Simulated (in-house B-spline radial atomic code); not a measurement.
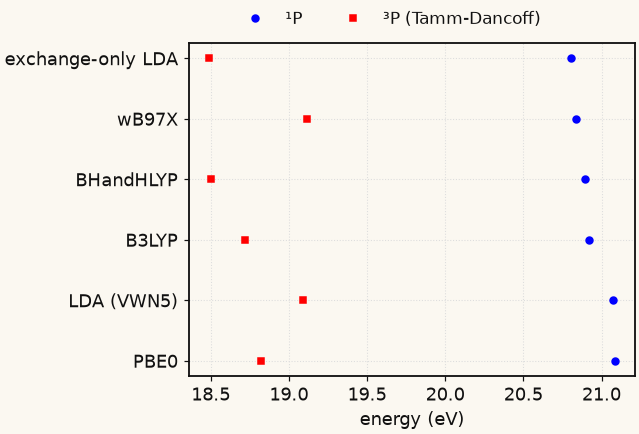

Lv⁴⁺ (Z = 116), configuration [Rn] 5f14 6d10 7s2. All runs are linear response, scalar-relativistic (spin-free X2C), without spin-orbit coupling, computed with an in-house B-spline radial code. The plot shows the lowest ¹P (full response) and ³P (Tamm-Dancoff) excitations, 7s→7p, by B3LYP, BHandHLYP, LDA (VWN5), PBE0, exchange-only LDA and wB97X.

How far do the methods spread?

The ¹P energy runs from 20.8 eV (exchange-only LDA) to 21.1 eV (PBE0), the ³P energy from 18.5 eV (exchange-only LDA) to 19.1 eV (wB97X). The gap between the two (full singlet less Tamm-Dancoff triplet) is smallest for wB97X (1.72 eV) and largest for BHandHLYP (2.39 eV).

Cost: 6 timed runs behind this needed 1.6 to 3.4 s of wall time each (median 2.5 s), on one thread of Intel Xeon 6975P-C (Granite Rapids). The hosts were shared, so the times are rough.
